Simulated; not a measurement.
# CuH4NO: molecular dynamics, part 2 of 2

Aim: follow the molecule's vibrations and see whether its bonds hold. The start is relaxed first. Runs: 150 steps of 0.25 fs under a Nosé-Hoover thermostat at 300 K; 150 steps of 0.5 fs at constant energy, with velocities drawn for 500 K. SMILES of the start: [NH2][Cu-][OH2+].

RKS PBE0-D4/def2-SVP. The steps go on from the part before.

**6. Frames from the trajectory**

Extended XYZ, with forces in eV/Å:

```xyz
7
time_fs=4.8 T=219 dE=0.0527
N    -1.318    1.196   -0.564   -0.131   -0.105   -0.298
Cu   -0.147   -0.024    0.024    0.155   -0.391    0.129
O     1.054   -1.477    0.604    0.739   -0.180   -0.552
H    -0.833    2.013   -0.940   -0.180    0.130    0.207
H    -1.913    1.503    0.207    0.083    0.284   -0.053
H     1.302   -2.110   -0.097   -0.543    0.119    0.217
H     1.908   -1.038    0.740   -0.123    0.144    0.350
7
time_fs=9.5 T=184 dE=0.0749
N    -1.313    1.187   -0.538   -0.457    0.281   -0.371
Cu   -0.145   -0.023    0.014    0.299   -0.694    0.299
O     1.047   -1.487    0.619    0.405    0.840    0.214
H    -0.877    2.009   -0.956   -0.038    0.124    0.081
H    -1.897    1.526    0.228    0.056    0.139   -0.003
H     1.331   -2.078   -0.081   -0.039   -0.340   -0.375
H     1.826   -0.913    0.759   -0.226   -0.351    0.153
7
time_fs=14.0 T=111 dE=0.1226
N    -1.314    1.184   -0.518   -0.671    0.911   -0.363
Cu   -0.142   -0.024    0.006    0.326   -0.764    0.380
O     1.044   -1.490    0.632   -0.440   -0.093   -0.402
H    -0.927    2.025   -0.954    0.120   -0.143   -0.066
H    -1.871    1.573    0.248    0.030   -0.174    0.074
H     1.333   -2.075   -0.095    0.057    0.466    0.385
H     1.737   -0.843    0.811    0.577   -0.203   -0.008
7
time_fs=18.8 T=126 dE=0.1136
N    -1.326    1.192   -0.502   -0.540    0.595   -0.280
Cu   -0.138   -0.027   -0.002    0.162   -0.545    0.335
O     1.038   -1.490    0.644   -0.179    0.994    0.495
H    -0.955    2.022   -0.967    0.178   -0.043   -0.124
H    -1.839    1.594    0.286   -0.003   -0.139    0.117
H     1.360   -2.022   -0.082    0.367   -0.252   -0.444
H     1.726   -0.831    0.865    0.016   -0.612   -0.099
7
time_fs=23.5 T=176 dE=0.0818
N    -1.345    1.210   -0.491   -0.124   -0.058   -0.211
Cu   -0.134   -0.032   -0.009   -0.142   -0.152    0.202
O     1.028   -1.483    0.657    0.411   -0.255   -0.939
H    -0.951    2.006   -0.997   -0.036    0.021    0.172
H    -1.803    1.588    0.343    0.101    0.140   -0.105
H     1.428   -1.973   -0.094   -0.499    0.145    0.457
H     1.756   -0.907    0.915    0.290    0.160    0.425
7
time_fs=28.0 T=195 dE=0.0709
N    -1.365    1.226   -0.483    0.147   -0.647   -0.114
Cu   -0.130   -0.037   -0.015   -0.368    0.228    0.147
O     1.025   -1.475    0.663    0.832    0.722    0.362
H    -0.948    1.999   -1.000    0.004    0.207    0.134
H    -1.752    1.608    0.382    0.056    0.258   -0.062
H     1.431   -1.932   -0.074   -0.025   -0.509   -0.533
H     1.800   -0.990    1.024   -0.645   -0.259    0.066
7
time_fs=32.8 T=228 dE=0.0512
N    -1.385    1.235   -0.476    0.336   -0.157    0.092
Cu   -0.127   -0.042   -0.021   -0.485    0.521    0.172
O     1.030   -1.461    0.669   -0.178   -0.430   -0.797
H    -0.947    2.020   -0.973    0.010   -0.143    0.014
H    -1.686    1.672    0.406    0.021   -0.096   -0.115
H     1.403   -1.949   -0.092   -0.045    0.220    0.537
H     1.768   -1.104    1.168    0.341    0.084    0.096
7
time_fs=37.5 T=164 dE=0.0942
N    -1.399    1.241   -0.468    0.471   -0.078    0.159
Cu   -0.126   -0.045   -0.026   -0.523    0.686    0.220
O     1.036   -1.448    0.670   -0.083    0.229    0.448
H    -0.939    2.021   -0.950    0.121   -0.152   -0.314
H    -1.618    1.721    0.414   -0.153   -0.256    0.146
H     1.389   -1.963   -0.057    0.458   -0.275   -0.088
H     1.746   -1.226    1.300   -0.291   -0.153   -0.570
```

Reading of run 1. Against a set 300 K the second half averages 191 K with a spread of 28 K; 11 meV/atom has gone into potential energy, and a thermostat that acts over some 100 fs has not made it up in 38 fs. The conserved energy strays from its start by at most 0.01 meV/atom, under 0.1 % of the mean kinetic energy, so a step of 0.25 fs is short enough over this time. No bond forms or breaks.

**7. Run 2**

150 steps of 0.5 fs at constant energy, with velocities drawn for 500 K, starting from the last frame of an earlier run, with new velocities.

input.yaml

```yaml
crystal:
  periodic: [false, false, false]
  atoms:
    - { symbol: "N", position_ang: [-1.399187, 1.24112, -0.468273] }
    - { symbol: Cu, position_ang: [-0.126154, -0.0446, -0.026036] }
    - { symbol: O, position_ang: [1.03589, -1.448258, 0.670081] }
    - { symbol: H, position_ang: [-0.939234, 2.021032, -0.950435] }
    - { symbol: H, position_ang: [-1.617617, 1.72133, 0.414135] }
    - { symbol: H, position_ang: [1.389423, -1.96283, -0.056636] }
    - { symbol: H, position_ang: [1.746353, -1.226222, 1.299629] }
basis:
  gaussian: { orbitals: def2-SVP }
hamiltonian:
  xc: pbe0
  dispersion: d4
md:
  timestep: 0.5
  n_steps: 150
  ensemble: nve
  temperature: 500.0
  initial_velocities: maxwell_boltzmann
  seed: 854969
```

Started as:

```bash
$ dft run input.yaml --threads 1 --pin off --max-ram 2048MiB --backend cpu --events-out ev --progress --plain --runs-dir out
```

Standard output, shortened:

```text
Warning: RAYON_NUM_THREADS=1 ignored (pool sized by the plan → 1); use --threads N
[...]
Functional definition: PBE0
[...]
901 factors; integrals over basis functions are off by at most 3.6e-4 eV
[...]
mean field -48223.15996794 eV, -1772.1684419901 hartree, gradient 5.4e-5 eV, S^2 0.000000; 0 other end points of the search recorded, 0 dependent functions left out
[...]
reference -48223.16000874 eV, -1772.1684434895 hartree; 24, 24 occupied and 55, 55 virtual orbitals, 901 factors
md step     0: t =     0.00 fs  T =   500.0 K  F+E_penalty+E_count = -48223.22784845 eV  E_kin = 0.323150 eV  conserved = -48222.90469845 eV  (30 SCF iters)
[...]
md step    19: t =     9.50 fs  T =   323.5 K  F+E_penalty+E_count = -48223.11299238 eV  E_kin = 0.209092 eV  conserved = -48222.90390046 eV  (36 SCF iters)
[...]
md step    38: t =    19.00 fs  T =   385.6 K  F+E_penalty+E_count = -48223.15307137 eV  E_kin = 0.249219 eV  conserved = -48222.90385235 eV  (36 SCF iters)
[...]
md step    57: t =    28.50 fs  T =   526.1 K  F+E_penalty+E_count = -48223.24473662 eV  E_kin = 0.340016 eV  conserved = -48222.90472097 eV  (36 SCF iters)
[...]
md step    75: t =    37.50 fs  T =   307.8 K  F+E_penalty+E_count = -48223.10351114 eV  E_kin = 0.198913 eV  conserved = -48222.90459768 eV  (36 SCF iters)
md step    76: t =    38.00 fs  T =   301.6 K  F+E_penalty+E_count = -48223.09962294 eV  E_kin = 0.194914 eV  conserved = -48222.90470862 eV  (36 SCF iters)
```

**8. The log goes on: dynamics from the last frame of an earlier run**

The log, continued, shortened:

```text
md step    77: t =    38.50 fs  T =   271.0 K  F+E_penalty+E_count = -48223.07948332 eV  E_kin = 0.175177 eV  conserved = -48222.90430639 eV  (36 SCF iters)
[...]
md step    95: t =    47.50 fs  T =   286.7 K  F+E_penalty+E_count = -48223.08934692 eV  E_kin = 0.185284 eV  conserved = -48222.90406330 eV  (36 SCF iters)
[...]
md step   113: t =    56.50 fs  T =   438.1 K  F+E_penalty+E_count = -48223.18698454 eV  E_kin = 0.283123 eV  conserved = -48222.90386105 eV  (36 SCF iters)
[...]
md step   131: t =    65.50 fs  T =   264.0 K  F+E_penalty+E_count = -48223.07423777 eV  E_kin = 0.170619 eV  conserved = -48222.90361840 eV  (36 SCF iters, 3 dispersion substeps)
[...]
md step   149: t =    74.50 fs  T =   131.6 K  F+E_penalty+E_count = -48222.98865004 eV  E_kin = 0.085029 eV  conserved = -48222.90362058 eV  (36 SCF iters, 3 dispersion substeps)
[...]
md step   150: t =    75.00 fs  T =   168.1 K  F+E_penalty+E_count = -48223.01274915 eV  E_kin = 0.108628 eV  conserved = -48222.90412161 eV  (31 SCF iters, 3 dispersion substeps)
Total energy: -48223.01278972 eV, -1772.1630332900 hartree
Atom 0 at    -1.267686     1.155453    -0.739974 Å, force    -0.051750     0.534778     0.346781 eV/Å
Atom 1 at    -0.195341    -0.005878     0.110075 Å, force     0.776656    -0.946706     0.285601 eV/Å
Atom 2 at     1.150029    -1.499617     0.458106 Å, force    -0.087149    -0.299733    -1.341981 eV/Å
Atom 3 at    -0.481596     1.686735    -1.169174 Å, force    -0.666290     0.317778     0.177840 eV/Å
Atom 4 at    -1.599372     1.734206     0.064773 Å, force     0.241204     0.000019    -0.771426 eV/Å
Atom 5 at     1.364588    -1.708538    -0.478565 Å, force    -0.497298     0.072708     0.583359 eV/Å
Atom 6 at     2.018048    -1.594625     0.848972 Å, force     0.284627     0.321158     0.719826 eV/Å
Dipole moment:     1.155771    -0.587881     0.312534 e Å
```

Wall time 7.7 min (1 thread of Intel Xeon Platinum 8375C at 2.90GHz (Ice Lake), shared host); peak memory 0.18 GiB.

**9. What the atoms did**

The trajectory, every 8 steps (energies from step 0):

```tsv
time (fs)	T (K)	potential energy change (meV/atom)	total energy change (meV/atom)
0.0	500	0.0	0.00
4.0	423	7.2	0.03
8.0	319	16.8	0.13
12.0	283	20.3	0.18
16.0	282	20.3	0.17
20.0	429	6.6	0.05
24.0	508	-0.7	0.03
28.0	501	0.0	0.08
32.0	415	8.0	0.13
36.0	245	23.8	0.27
40.0	168	31.0	0.33
44.0	174	30.4	0.29
48.0	269	21.5	0.17
52.0	375	11.7	0.13
56.0	447	5.0	0.10
60.0	394	9.9	0.10
64.0	268	21.6	0.18
68.0	183	29.4	0.20
72.0	116	35.6	0.16
75.0	168	30.7	0.08
```

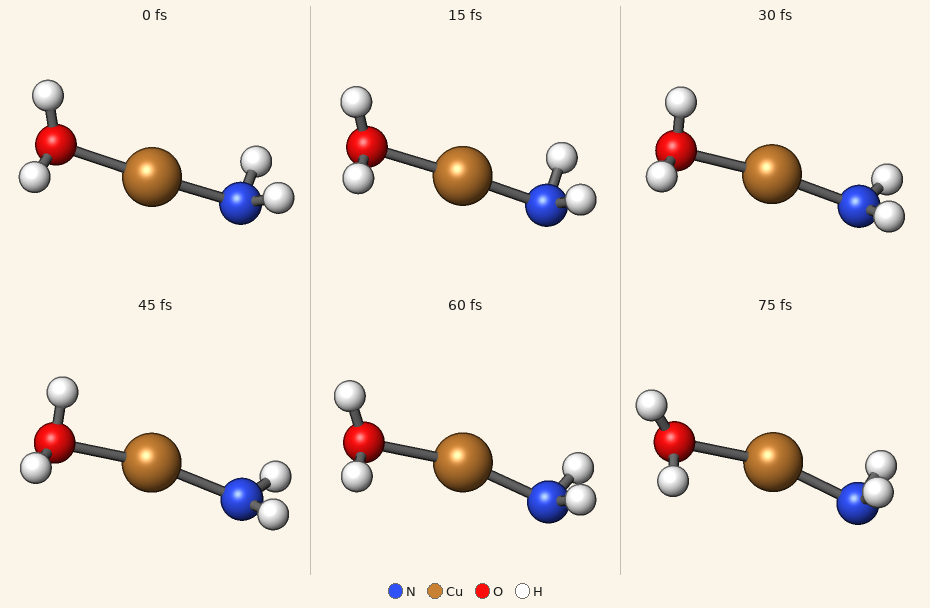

The system at six times, viewed from a chosen angle. Sticks join atoms within a bonding distance in each frame.

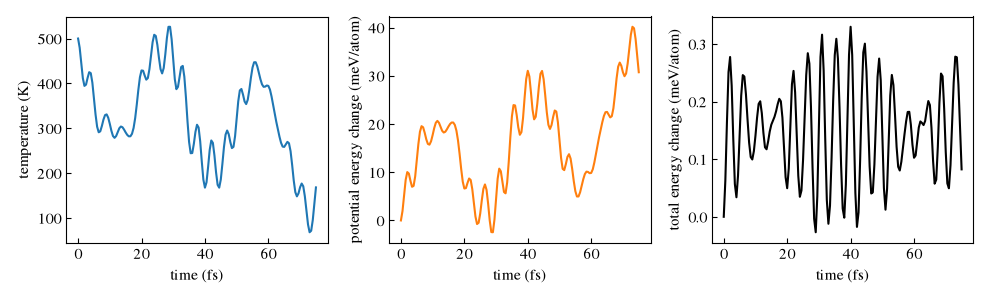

Time series of the run, each on its own scale.

**10. Positions and forces**

Positions (Å) and forces (eV/Å):

```xyz
7
time_fs=9.5 T=324 dE=0.1149
N    -1.354    1.200   -0.503   -0.053   -0.268   -0.075
Cu   -0.141   -0.035   -0.007    0.244   -0.284    0.232
O     1.030   -1.441    0.640    0.775    0.138    1.260
H    -0.819    1.894   -1.037   -0.134    0.248    0.232
H    -1.437    1.562    0.457   -0.250    0.664   -0.207
H     1.396   -1.749   -0.178    0.426   -0.602   -0.947
H     1.825   -1.302    1.210   -1.008    0.103   -0.494
7
time_fs=19.0 T=386 dE=0.0748
N    -1.312    1.161   -0.535   -0.635    1.941    0.101
Cu   -0.152   -0.029    0.016    0.816   -0.853    0.589
O     1.039   -1.451    0.593    0.402    0.394    1.514
H    -0.788    1.880   -1.058   -0.043   -0.298   -0.411
H    -1.476    1.753    0.307   -0.327   -0.504   -0.172
H     1.427   -1.705   -0.231    0.637   -0.522   -0.990
H     1.796   -1.206    1.179   -0.850   -0.159   -0.629
7
time_fs=28.0 T=501 dE=0.0000
N    -1.300    1.199   -0.572   -0.641    0.023    0.457
Cu   -0.154   -0.033    0.044   -0.035   -0.077    0.047
O     1.057   -1.471    0.541   -0.160    0.584    1.292
H    -0.823    1.758   -1.276   -0.147    0.485    0.140
H    -1.750    1.811    0.140    0.640   -0.303   -0.768
H     1.522   -1.780   -0.228    0.608   -0.252   -0.612
H     1.704   -1.044    1.142   -0.266   -0.459   -0.557
7
time_fs=37.5 T=308 dE=0.1243
N    -1.301    1.235   -0.623   -0.224    0.230    0.081
Cu   -0.157   -0.037    0.074   -0.643    0.796   -0.722
O     1.076   -1.493    0.493    0.495    0.266    0.592
H    -0.966    1.812   -1.401    0.267   -0.329    0.135
H    -1.884    1.912   -0.104    0.474   -0.672    0.164
H     1.672   -1.861   -0.167   -0.220   -0.144   -0.457
H     1.696   -0.983    1.041   -0.149   -0.148    0.208
7
time_fs=47.0 T=295 dE=0.1328
N    -1.297    1.246   -0.675    0.287   -0.868    0.362
Cu   -0.168   -0.032    0.094   -0.524    0.696   -0.979
O     1.114   -1.507    0.465   -0.767   -0.398   -0.489
H    -0.921    1.775   -1.470   -0.098    0.021    0.551
H    -1.864    1.853   -0.076    0.394   -0.014   -0.269
H     1.616   -1.924   -0.261   -0.172    0.505    0.535
H     1.700   -1.058    1.065    0.880    0.058    0.288
7
time_fs=56.0 T=447 dE=0.0348
N    -1.279    1.199   -0.704   -0.219    0.673    0.266
Cu   -0.183   -0.019    0.102    0.351   -0.014   -0.466
O     1.133   -1.511    0.460    0.000   -0.511   -1.335
H    -0.789    1.828   -1.366   -0.088   -0.415    0.424
H    -1.700    1.862   -0.024    0.260   -0.447   -0.375
H     1.579   -1.838   -0.359   -0.841    0.324    0.634
H     1.888   -1.310    1.000    0.536    0.390    0.852
7
time_fs=65.5 T=264 dE=0.1536
N    -1.267    1.153   -0.721   -0.141    1.593    0.253
Cu   -0.196   -0.006    0.104    1.006   -1.021    0.336
O     1.160   -1.510    0.460   -1.836    0.059   -1.637
H    -0.572    1.762   -1.206   -0.435   -0.298    0.017
H    -1.557    1.814    0.040   -0.058   -0.497   -0.549
H     1.351   -1.723   -0.484    0.280    0.082    1.202
H     1.939   -1.510    0.988    1.183    0.084    0.377
7
time_fs=75.0 T=168 dE=0.2151
N    -1.268    1.155   -0.740   -0.052    0.535    0.347
Cu   -0.195   -0.006    0.110    0.777   -0.947    0.286
O     1.150   -1.500    0.458   -0.087   -0.300   -1.342
H    -0.482    1.687   -1.169   -0.666    0.318    0.178
H    -1.599    1.734    0.065    0.241    0.000   -0.771
H     1.365   -1.708   -0.479   -0.497    0.073    0.583
H     2.018   -1.595    0.849    0.285    0.321    0.720
```

On run 2: The temperature starts at 500 K and averages 273 K in the second half, where it ranges from 68 to 447 K. The total energy strays from its start by at most 0.33 meV/atom, 1.1 % of the mean kinetic energy, which is good for a step of 0.5 fs. The bonds all hold.

**11. Results**

What follows sums up all 2 parts.

```
                                     quantity                                    value
                      relaxation of the start                 10 moves, 0.182 eV lower
                                run 1: length                     150 steps of 0.25 fs
      run 1: temperature, first and last step                            300 and 164 K
              run 1: temperature, second half            mean 191 K, from 126 to 236 K
         run 1: potential energy, second half  +11 meV/atom from this run's first step
run 1: largest change of the conserved energy                            0.01 meV/atom
                run 1: bonds formed or broken                                        0
                                run 2: length                      150 steps of 0.5 fs
      run 2: temperature, first and last step                            500 and 168 K
              run 2: temperature, second half             mean 273 K, from 68 to 447 K
         run 2: potential energy, second half  +21 meV/atom from this run's first step
    run 2: largest change of the total energy                            0.33 meV/atom
                run 2: bonds formed or broken                                        0
```

In words: Mean temperatures of the second halves: 191 K, 273 K. No bond formed or broke in any run. A run of 75 fs with 7 atoms shows the motion but fixes no equilibrium value. The nuclei move classically, without zero-point motion, which matters most for hydrogen.
